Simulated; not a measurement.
**RaSe (CsCl type): a single-point run**

Aim: a sound single-point run of RaSe (CsCl type). The structure is shown as the input types it.

Method: DFT PBEsol, scalar-relativistic, plane waves, PAW.

### 1 Starting point

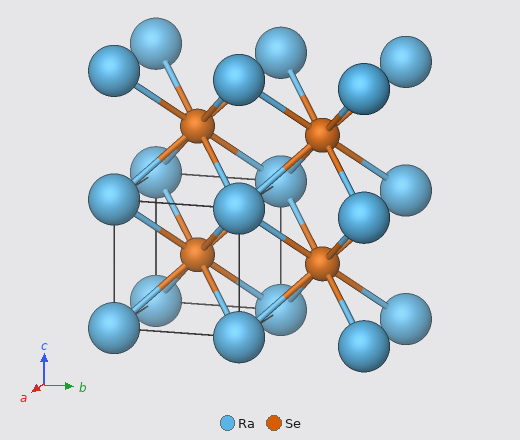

The starting structure, seen slightly off an axis (radium blue, selenium orange). 1×2×2 cells are drawn. Atoms on the faces are drawn again on the opposite ones.

Structure file:

```cif
data_structure
_symmetry_space_group_name_H-M 'Pm-3m'
_symmetry_Int_Tables_number 221
_cell_length_a 4.0127
_cell_length_b 4.0127
_cell_length_c 4.0127
_cell_angle_alpha 90.000
_cell_angle_beta 90.000
_cell_angle_gamma 90.000
_cell_volume 64.61
loop_
_atom_site_label
_atom_site_type_symbol
_atom_site_symmetry_multiplicity
_atom_site_Wyckoff_symbol
_atom_site_fract_x
_atom_site_fract_y
_atom_site_fract_z
_atom_site_occupancy
Ra1 Ra 1 a 0.00000 0.00000 0.00000 1
Se1 Se 1 b 0.50000 0.50000 0.50000 1
```

### 2 Running it

The input, input.yaml:

```yaml
crystal:
  lattice:
    - [4.012697135, 0.0, 0.0]
    - [0.0, 4.012697135, 0.0]
    - [0.0, 0.0, 4.012697135]
  atoms:
    - { symbol: Ra, position: [0.0, 0.0, 0.0] }
    - { symbol: Se, position: [0.5, 0.5, 0.5] }
basis:
  ecutwfc: 600
  ecutrho_ratio: 5
kpoints:
  mp_gri: { grid: [6, 6, 6] }
hamiltonian:
  xc: pbesol
scf:
  occupations: { method: gaussian, width: 0.05 }
  max_iter: 80
output:
  forces: true
  stress: true
```

The run is started by

```bash
dft run input.yaml --threads 4 --pin off --max-ram 4096MiB --backend cpu --events-out ev --progress --plain --runs-dir out
```

Q: Will this input give a usable result? If not, why, and what should change?

The program refused the input before any cycle. The line that matters: «line 13 column 3: unknown field `mp_gri`, expected one of mp_grid, list, band_path, initial_grid, further_shifts»

The suspect setting: kpoints.mp_gri.grid is [6, 6, 6]; kpoints.mp_grid.grid is missing. A key is misspelt, and the program accepts no key that it doesn't know.

Fix: write the keyword in its listed form.

Timing: the run behind this (2 atoms in its input) lasted 0.01 s of wall time on 4 threads of Arm Neoverse V1. The host was shared, so the time is rough. The program was a development build.
